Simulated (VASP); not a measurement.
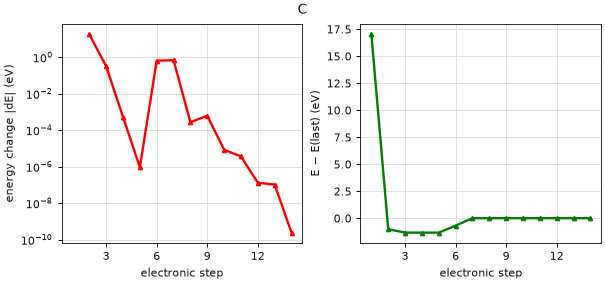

The plot shows the electronic steps of a calculation: energy change |dE|, free energy less its last value.

C (2 atoms in the cell), run with VASP.

INCAR
```
ENCUT = 520.000000
SIGMA = 0.020000
EDIFF = 1.00e-07
GGA = CA
PREC = Accurate
IBRION = -1
ISIF = 2
ISMEAR = -1
NBANDS = 11
NSW = 0
LASPH = .TRUE.
LCHARG = .FALSE.
LWAVE = .FALSE.
LREAL = .FALSE.
AMIX = 0.2
BMIX = 0.0001
NELM = 94
```

KPOINTS
```
KPOINTS created by Atomic Simulation Environment
0
Gamma
10 10 10
0 0 0
```

POSCAR
```
C
 1.0000000000000000
    -0.0919000000000000    1.7999000000000001    1.8365000000000000
     1.7354000000000001   -0.0213000000000000    1.7658000000000000
     1.7262000000000000    1.7200000000000000   -0.0120000000000000
 C
   2
Cartesian
  1.7955003300000001  1.7356338700000000  0.3674981100000000
  1.0159227000000000  0.7810671299999999  0.8348836600000000
```

Q: Did the calculation converge?

A: Converged, in 14 steps. The energy change falls unevenly and jumps up by a factor of two or more twice on the way down, most sharply at step 6 (by about 6 orders of magnitude). The jump at step 6 comes where the charge density, held fixed for the first 5 steps, starts to be updated.

Q: Read the energy change at the first and at the last step drawn.

A: It starts near 20 and ends near 2 × 10⁻¹⁰ eV.

Timing: the VASP run behind this (2 atoms in its input) needed 46 s on one MPI rank of Intel Xeon Platinum 8488C. Launch command: `mpirun -np 1 vasp_std`. The host was shared with other jobs, which can slow a run.
